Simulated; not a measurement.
# Density of states of liquid Be₁₄.₁F₅₇.₄La₀.₃Li₂₈.₂ at 773 K

Liquid Be₁₄.₁F₅₇.₄La₀.₃Li₂₈.₂ at 773 K. The cell, 305 atoms, is a snapshot of molecular dynamics with a machine-learned potential. Computed with PBE (a plane-wave cutoff of 420 eV and the Γ point alone). The curves show what each element contributes.

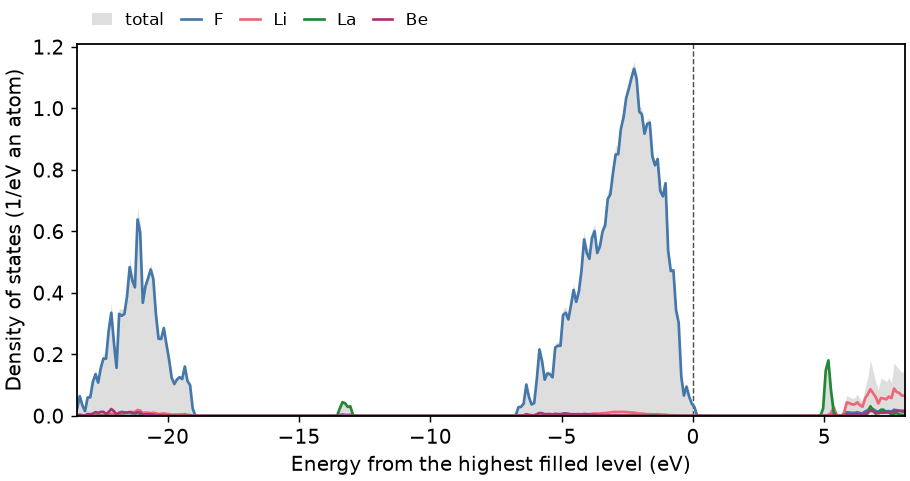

Filled and empty levels are 5.1 eV apart. Only the Γ point was run; other k-points may narrow this a little. The uppermost 1.5 eV of filled states are almost all F p. The first empty states are La 4f, which PBE puts too low; in reality La 5d states lie below them. Above the gap the curves fall short of the total, since atomic orbitals describe the empty states only in part. The group between −13.4 and −13.0 eV holds 6 electrons a lanthanum atom: the La p shell. Gaps from PBE are as a rule too small. Another cell of the same composition would give somewhat different levels, above all at the edges of the gap, where single levels can stand apart from the rest.

Cost of the run (SCF and DOS, PBE, Li86LaBe43F175, 305 atoms, k-mesh 1×1×1, cutoff 420 eV): 2.1 min of wall time on 8 threads of Arm Neoverse V2, shared host.
